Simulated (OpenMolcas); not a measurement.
# Single-point calculation of CH₃

The run: single-point calculation of CH₃, multiplicity 2. Method and program: CASPT2/3-21G (OpenMolcas 26.06).

The geometry comes from this level: PBE0-D4/def2-TZVP.

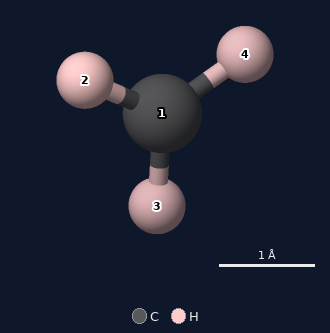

The structure as given in the input (ball-and-stick view, seen at a tilt; atoms are numbered from 1 in the order of the input). Bond lengths as drawn: C–H 1.08 Å.

**Summary**

- outcome: converged
- total energy: −39.430761 hartree
- CASSCF energy: −39.399179 hartree
- basis functions: 15
- hardware: 1 thread of Arm Neoverse V1, 24 GiB of memory available, shared host
- wall time: 2 s
- peak memory: 0.37 GiB

**The input**
```
&GATEWAY
 BasLib
 $CurrDir
 Coord
 4
 bohr
 C      0.00000000     0.00000000     0.00000000
 H      0.17234302     1.70434399     1.10964718
 H     -1.66900611    -0.31671810    -1.13137903
 H      1.49666309    -1.38762589     0.02154288
 Basis
 3-21G
 Group
 NoSym

&SEWARD

&RASSCF
 FileOrb
 $CurrDir/step2.RasOrb
 Spin
 2
 Nactel
 7 0 0
 Inactive
 1
 Ras2
 7
 OrbListing
 Nothing
 OrbAppear
 Compact

&CASPT2
 IPEA
 0.25
 Imaginary
 0.1
 Frozen
 1
```

Run as:
```bash
export MOLCAS_MEM=1860
pymolcas step3.inp > step3.log
```

**The program's output**
```
--- Start Module: gateway ---

                                              &GATEWAY

                       available to each process: 1.9 GB of memory, 1 thread

 Basis Set     1 Label: C.3-21G
 Basis set is read from library:.
 basistype.tbl is not found

 Basis Set     2 Label: H.3-21G
 Basis set is read from library:.
 basistype.tbl is not found

++    Symmetry information:
      ---------------------

                    Character Table for C1

                             E
                    a        1  x, y, xy, Rz, z, xz, Ry, yz, Rx, I
--

++    Basis set information:
      ----------------------

      Basis set label: C.3-21G.........

      Electronic valence basis set:
      ------------------
      Associated Effective Charge   6.000000 au
      Associated Actual Charge      6.000000 au
      Nuclear Model: Point charge

      Shell  nPrim  nBasis  Cartesian Spherical Contaminant
         s       6       3        X
         p       3       2        X

      Basis set label: H.3-21G.........

      Electronic valence basis set:
      ------------------
      Associated Effective Charge   1.000000 au
      Associated Actual Charge      1.000000 au
      Nuclear Model: Point charge

      Shell  nPrim  nBasis  Cartesian Spherical Contaminant
         s       3       2        X
--

++    Molecular structure info:
      -------------------------

                    ************************************************
                    **** Cartesian Coordinates / bohr, angstrom ****
                    ************************************************

     Center  Label                x              y              z                     x              y              z
        1      C1               0.000000       0.000000       0.000000              0.000000       0.000000       0.000000
        2      H2               0.172343       1.704344       1.109647              0.091200       0.901900       0.587200
        3      H3              -1.669006      -0.316718      -1.131379             -0.883200      -0.167600      -0.598700
        4      H4               1.496663      -1.387626       0.021543              0.792000      -0.734300       0.011400

                    ***************************************
                    *    InterNuclear Distances / bohr    *
                    ***************************************

               1 C1            2 H2            3 H3            4 H4
    1 C1       0.000000
    2 H2       2.041031        0.000000
    3 H3       2.041056        3.535174        0.000000
    4 H4       2.041071        3.535261        3.535185        0.000000

                    *******************************************
                    *    InterNuclear Distances / angstrom    *
                    *******************************************

               1 C1            2 H2            3 H3            4 H4
    1 C1       0.000000
    2 H2       1.080067        0.000000
    3 H3       1.080080        1.870734        0.000000
    4 H4       1.080088        1.870780        1.870739        0.000000

                    **************************************
                    *    Valence Bond Angles / degree    *
                    **************************************
                          Atom centers                 Phi
                      2 H2       1 C1       3 H3       120.00
                      2 H2       1 C1       4 H4       120.00
                      3 H3       1 C1       4 H4       120.00
--

            Nuclear Potential Energy              9.66758539 au

--- Stop Module: gateway /rc=_RC_ALL_IS_WELL_ ---

--- Start Module: seward ---

                                              &SEWARD

                       available to each process: 1.9 GB of memory, 1 thread

               SEWARD will generate:
                  Multipole Moment integrals up to order  2
                  Kinetic Energy integrals
                  Nuclear Attraction integrals (point charge)
                  One-Electron Hamiltonian integrals
                  Velocity integrals
                  Orbital angular momentum around (  0.0000  -0.0000  -0.0000 )
                  Velocity quadrupole around (  0.0000  -0.0000  -0.0000 )
                  Two-Electron Repulsion integrals

                   Integrals are discarded if absolute value <: 1.00E-14
                   Integral cutoff threshold is set to       <: 1.00E-16

            Nuclear Potential Energy              9.66758539 au

      Basis set specifications :
      Symmetry species         a
      Basis functions           15

--- Stop Module: seward /rc=_RC_ALL_IS_WELL_ ---

--- Start Module: rasscf ---

                                              &RASSCF

                       available to each process: 1.9 GB of memory, 1 thread

      Header of the ONEINT file:
      --------------------------

      OrdInt status: non-squared

      Cartesian coordinates in angstrom:
      -----------------------------------------------------
      No.  Label        X            Y            Z
      -----------------------------------------------------
       1   C1         0.00000000   0.00000000   0.00000000
       2   H2         0.09120000   0.90190000   0.58720000
       3   H3        -0.88320000  -0.16760000  -0.59870000
       4   H4         0.79200000  -0.73430000   0.01140000
      -----------------------------------------------------
      Nuclear repulsion energy =    9.66758539

++    Wave function specifications:
      -----------------------------

      Number of closed shell electrons           2
      Number of electrons in active shells       7
      Max number of holes in RAS1 space          0
      Max nr of electrons in RAS3 space          0
      Number of inactive orbitals                1
      Number of active orbitals                  7
      Number of secondary orbitals               7
      Spin quantum number                      0.5
      State symmetry                             1
--

++    Orbital specifications:
      -----------------------

      Symmetry species                           1
                                                 a
      Frozen orbitals                            0
      Inactive orbitals                          1
      Active orbitals                            7
      RAS1 orbitals                              0
      RAS2 orbitals                              7
      RAS3 orbitals                              0
      Secondary orbitals                         7
      Deleted orbitals                           0
      Number of basis functions                 15
--

++    CI expansion specifications:
      ----------------------------

      Number of CSFs                           784
      Number of determinants                  1225
      Number of root(s) required                 1
      Root chosen for geometry opt.              1
      CI root used                               1

      highest root included in the CI            1
      max. size of the explicit Hamiltonian    200
--

++    Optimization specifications:
      ----------------------------

      RASSCF algorithm: Conventional
      Maximum number of macro iterations       200
      Maximum number of SX iterations          100
      Threshold for RASSCF energy            1.000E-08
      Threshold for max MO rotation          1.000E-01
      Threshold for max BLB element          1.000E-04
      Level shift parameter                  5.000E-01
      Make Quasi-Newton update
--

      The MO-coefficients are taken from the file:
      step2.RasOrb
      Title: RASSCF average (pseudo-natural) orbitals

      Total molecular charge    0.00

      ************************************************************************************************************************
      *                                            Wave function control section                                             *
      ************************************************************************************************************************

                                         RASSCF iterations: Energy and convergence statistics
                                         ----------------------------------------------------

          iter iter root      energy       change     param      element    value   shift minimum  type update hh:mm:ss
 Nr of preliminary CI iterations:   4
        1   1    3    1   -39.39917925    0.00E+00  -8.47E-05    2  11 1  1.48E-05   0.00   0.00    SX    NO    0:00:00
        2   1    3    1   -39.39917926   -2.18E-09   3.12E-05    2  11 1  2.05E-06   0.00   0.00    SX    NO    0:00:00
        3   1    2    1   -39.39917926   -2.94E-10  -1.23E-05    8   9 1 -6.56E-07   0.00   0.00    SX    NO    0:00:00
        4   4    3    1   -39.39917932   -6.48E-08* -6.32E-05    2  11 1 -1.37E-05   0.00   0.00    SX    NO    0:00:00
        5   1    3    1   -39.39917932   -1.39E-09  -3.47E-05    2  11 1 -2.11E-06   0.00   1.38    QN   YES    0:00:00
      Convergence after  5 iterations
        6   1    3    1   -39.39917932   -1.81E-10  -3.47E-05    2  11 1  1.23E-06   0.00   1.38    QN   YES    0:00:00

      ************************************************************************************************************************
                                                      Wave function printout:
                       occupation of active orbitals, and spin coupling of open shells (u,d: Spin up or down)
      ************************************************************************************************************************

      Note: transformation to natural orbitals
      has been made, which may change the order of the CSFs.

      printout of CI-coefficients larger than  0.05 for root  1
      energy=     -39.399179
      conf/sym  1111111     Coeff  Weight
             1  222u000  -0.98248 0.96526
            14  u22du00  -0.05914 0.00350
            83  220u020  -0.06281 0.00394
           100  u2duud0   0.05580 0.00311
           115  202u002  -0.06280 0.00394
           122  ud2uu0d  -0.05580 0.00311

      Natural orbitals and occupation numbers for root  1
      sym 1:   1.981208   1.977732   1.977731   1.000000   0.024414   0.019458   0.019457

      ************************************************************************************************************************
      *                                                    Final results                                                     *
      ************************************************************************************************************************

++    Final optimization conditions:
      ------------------------------

      Average CI energy                             -39.39917932
      RASSCF energy for state  1                    -39.39917932
      Super-CI energy                                -0.00000000
      RASSCF energy change                            0.00000000
      Max change in MO coefficients               8.842E-05
      Max non-diagonal density matrix element    -3.473E-05
      Maximum BLB matrix element                  1.227E-06
      (orbital pair   2,  11 in symmetry   1)
      Norm of electronic gradient            2.261E-06
--

      Final state energy(ies):
      ------------------------

::    RASSCF root number  1 Total energy:    -39.39917932
      Von Neumann Entropy (Root   1) =  0.75307

      Mulliken population analysis for root number:  1
      -----------------------------------------------

++    Molecular charges:
      ------------------

      Mulliken charges per centre
      ---------------------------

                C1      H2      H3      H4
      Total    6.5127  0.8291  0.8291  0.8291

      N-E     -0.5127  0.1709  0.1709  0.1709

      Total electronic charge=    9.000000

      Total            charge=   -0.000000
--

      Expectation values of various properties for root number:  1
      -----------------------------------------------------------

++    Molecular properties:
      ---------------------

      Charge (e):
                      =   -0.0000
      Dipole Moment (debye):
      Origin of the operator (angstrom)=    0.0000   -0.0000   -0.0000
                   X=  1.7797E-05               Y=  3.0968E-05               Z= -4.5458E-05           Total=  5.7811E-05
      Quadrupole Moment (debye*angstrom):
      Origin of the operator (angstrom)=    0.0000   -0.0000   -0.0000
                  XX= -7.4771E+00              XY= -3.0620E-01              XZ=  5.1543E-01              YY= -7.5074E+00
                  YZ=  5.4180E-01              ZZ= -8.0979E+00
      In traceless form (debye*angstrom)
                  XX=  3.2558E-01              XY= -4.5931E-01              XZ=  7.7314E-01              YY=  2.8003E-01
                  YZ=  8.1270E-01              ZZ= -6.0561E-01
--

      Mulliken spin population analysis for root number:  1
      ---------------------------------------------------

++    Molecular charges:
      ------------------

      Mulliken spin population per centre
      ---------------------------

                C1      H2      H3      H4
      Total    1.1618 -0.0539 -0.0539 -0.0539

      Total electronic spin=    1.000000
--

      Average orbitals are written to the RASORB file
      Natural orbitals for root   1 are written to the RASORB.1 file
      Spin density orbitals for root   1 are written to the SPDORB.1 file

--- Stop Module: rasscf /rc=_RC_ALL_IS_WELL_ ---

--- Start Module: caspt2 ---

                                              &CASPT2

                       available to each process: 1.9 GB of memory, 1 thread

 ###############################################################################
 ###    WARNING: User changed nr of frozen orbitals.                         ###
 ###############################################################################

++    Wave function specifications:
      -----------------------------

      Number of closed shell electrons           0
      Number of electrons in active shells       7
      Max number of holes in RAS1 space          0
      Max number of electrons in RAS3 space      0
      Number of inactive orbitals                0
      Number of active orbitals                  7
      Number of secondary orbitals               7
      Spin quantum number                      0.5
      State symmetry                             1
      Number of CSFs                           784
      Number of CASSCF root(s) available         1
      CASPT2 state passed to geometry opt.       1
      A file JOBMIX will be created
      This is a CASSCF or RASSCF reference function
--

++    Orbital specifications:
      -----------------------

      Symmetry species                           1
                                                 a
      Frozen orbitals                            1
      Inactive orbitals                          0
      Active orbitals                            7
      Secondary orbitals                         7
      Deleted orbitals                           0
      Number of basis functions                 15
--

++    CASPT2 specifications:
      ----------------------

      Type of calculation                        SS-CASPT2
      Fock operator                              state-specific
      IPEA shift                                 0.25
      Real shift                                 0.00
      Imaginary shift                            0.10
      The input orbitals will be transformed to quasi-canonical
--

--------------------------------------------------------------------------------
 Estimated memory requirements:
  POLY3 :                   320654
  RHS:                      314190
  SIGMA :                   259604
  PRPCTL:                        0
 Available workspace:    232481720

++ CASPT2 computation for group   1

********************************************************************************
 Multi-State initialization phase begins for group   1
--------------------------------------------------------------------------------
********************************************************************************
 Compute H0 matrices for state    1
--------------------------------------------------------------------------------
--------------------------------------------------------------------------------
 H0 matrices have been computed.

********************************************************************************
  CASPT2 EQUATION SOLUTION
--------------------------------------------------------------------------------

  Total nr of CASPT2 parameters:
   Before reduction:        3626
   After  reduction:        3535

 Variance of |WF0>:       0.0957019373

 The contributions to the second order correlation energy in atomic units.
-----------------------------------------------------------------------------------------------------------------------------
  IT.      VJTU        VJTI        ATVX        AIVX        VJAI        BVAT        BJAT        BJAI        TOTAL       RNORM
-----------------------------------------------------------------------------------------------------------------------------
   1     0.000000    0.000000   -0.017665    0.000000    0.000000   -0.013296    0.000000    0.000000   -0.030961    0.007160
   2     0.000000    0.000000   -0.018157    0.000000    0.000000   -0.013386    0.000000    0.000000   -0.031542    0.000465
   3     0.000000    0.000000   -0.018159    0.000000    0.000000   -0.013387    0.000000    0.000000   -0.031545    0.000088
   4     0.000000    0.000000   -0.018157    0.000000    0.000000   -0.013387    0.000000    0.000000   -0.031543    0.000008
   5     0.000000    0.000000   -0.018157    0.000000    0.000000   -0.013387    0.000000    0.000000   -0.031543    0.000001
-----------------------------------------------------------------------------------------------------------------------------

  FINAL CASPT2 RESULT:

      Reference energy:         -39.3991793234
      E2 (Non-variational):      -0.0315433502
      Shift correction:          -0.0000385785
      E2 (Variational):          -0.0315819287
      Total energy:             -39.4307612520
      Residual norm:              0.0000001218
      Reference weight:           0.98919

      Contributions to the CASPT2 correlation energy
      Active & Virtual Only:         -0.0315433502
      One Inactive Excited:           0.0000000000
      Two Inactive Excited:           0.0000000000

++ Denominators, etc.
--------------------------------------------------------------------------------------------------------------
 Report on small energy denominators, large coefficients, and large energy contributions.
CASE  SYMM ACTIVE-MIX  NON-ACTIVE INDICES          DENOMINATOR     RHS VALUE       COEFFICIENT     CONTRIBUTION
ATVX     1  Mu1.0021  Se1.012                       2.46375178     -0.10884423      0.04415260     -0.00480576
ATVX     1  Mu1.0024  Se1.012                       2.54982245     -0.07080067      0.02762226     -0.00195567
--

   (Skipping property calculation,
    use PROP keyword to activate)
--

  Total CASPT2 energies:
::    CASPT2 Root  1     Total energy:    -39.43076125

  A NEW JOBIPH FILE NAMED 'JOBMIX' IS PREPARED.
********************************************************************************
--- Stop Module: caspt2 /rc=_RC_ALL_IS_WELL_ ---

.##################.
.# Happy landing! #.
.##################.

    Timing: Wall=1.80 User=1.39 System=0.40
```
